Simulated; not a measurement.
**Br₂Si: density, localisation and related maps**

Input

```
crystal:
  periodic: [false, false, false]
  atoms:
    - {symbol: Si, position_ang: [0.005032, -0.006941, -0.947802]}
    - {symbol: Br, position_ang: [1.768626, -0.019571, 0.483275]}
    - {symbol: Br, position_ang: [-1.773658, 0.026511, 0.464537]}
basis:
  gaussian: {orbitals: def2-TZVP, initial_orbitals: start.molden}
hamiltonian: {xc: pbe0, dispersion: d4}
scf: {omitted_lower_state_checks: [starts]}
output: {orbitals: {seedname: orbitals}}
```

Command:

```sh
dft run in.yaml --threads 4 --pin off --events-out ev --progress --plain --max-ram 3916MiB
```

Geometry: PBE-D4/def2-TZVP.

Method: RKS PBE0-D4/def2-TZVP.

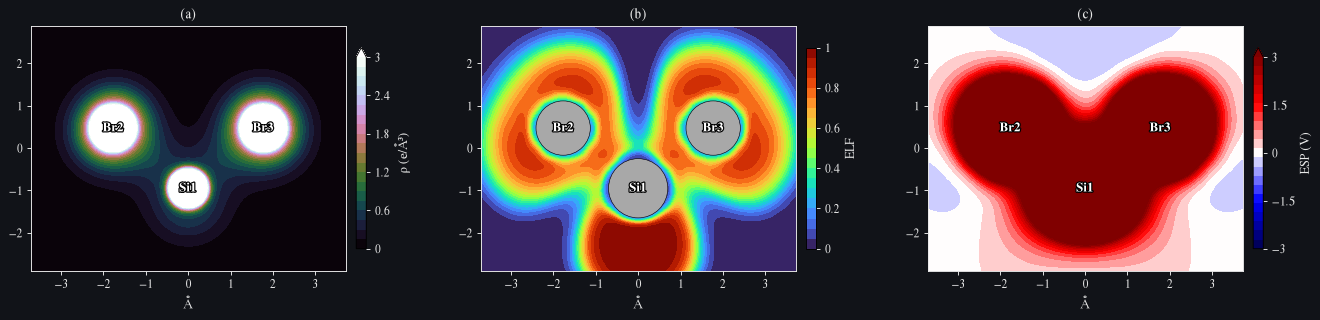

Figure 1. (a) electron density; (b) electron localisation function; (c) molecular electrostatic potential on the molecular plane. Grey discs cover the atomic cores in the ELF map.

Question: What does the map show?

Answer:
- Atoms in the plane: Si and Br.
- Si–Br (2.27 Å): the density is about 0.71 e/Å³ at the midpoint, with its minimum of 0.56 e/Å³ about 0.8 Å from Si; the ELF peaks at about 0.80 between the atoms, as expected for a shared but strongly polarised pair.
- The ELF also peaks beside Si1, Br2 and Br3, away from the bonds: lone-pair regions.
- In this plane, outside the dense part of the molecule, the potential is most negative (−0.4 V) near Br2 and Br3.

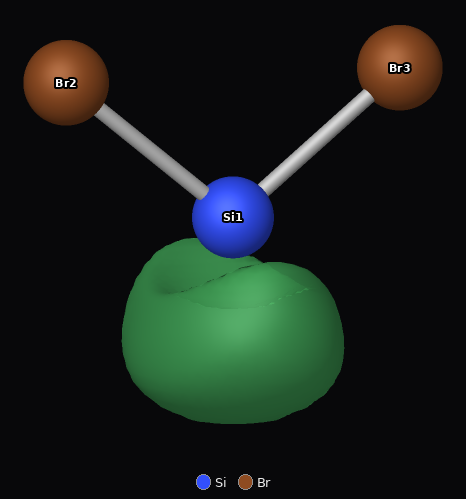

Figure 2. Isosurface of the electron localisation function at 0.9 (green), seen at a tilt. Core shells and regions of very low density are left out.

Question: Identify the bonds, lone pairs and shells in this picture.

Answer: The surface consists of one lobe on Si, pointing away from the bonds (lone pairs).

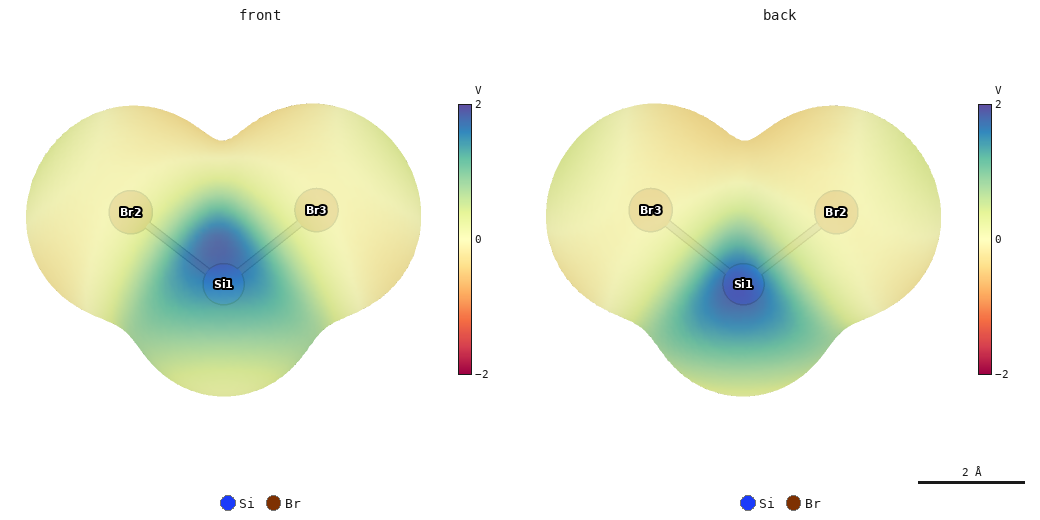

Figure 3. The electrostatic potential painted on the density surface at 0.002 e/bohr³, seen from the front and from behind; red is negative and blue positive.

Question: Which sites attract a positive test charge, and which a negative one?

Answer: A positive charge is drawn to the negative regions and a negative charge to the positive ones. The most negative region (about −0.3 V, or −7 kcal/mol for a unit charge) lies over Br2 and Br3, the most positive (about +1.8 V, or +42 kcal/mol for a unit charge) over Si1. Br2 shows a σ-hole: about +0.3 V, or +7 kcal/mol for a unit charge at the tip opposite its bond, against about −0.1 V on its flanks. Br3 shows a σ-hole: about +0.4 V, or +9 kcal/mol for a unit charge at the tip opposite its bond, against about −0.1 V on its flanks.

Timing: the PBE0-D4/def2-TZVP single point behind this (3 atoms in its input) needed 1.4 s (wall time) on 4 threads of Arm Neoverse V2. The host was shared with other jobs. The program was a development build.
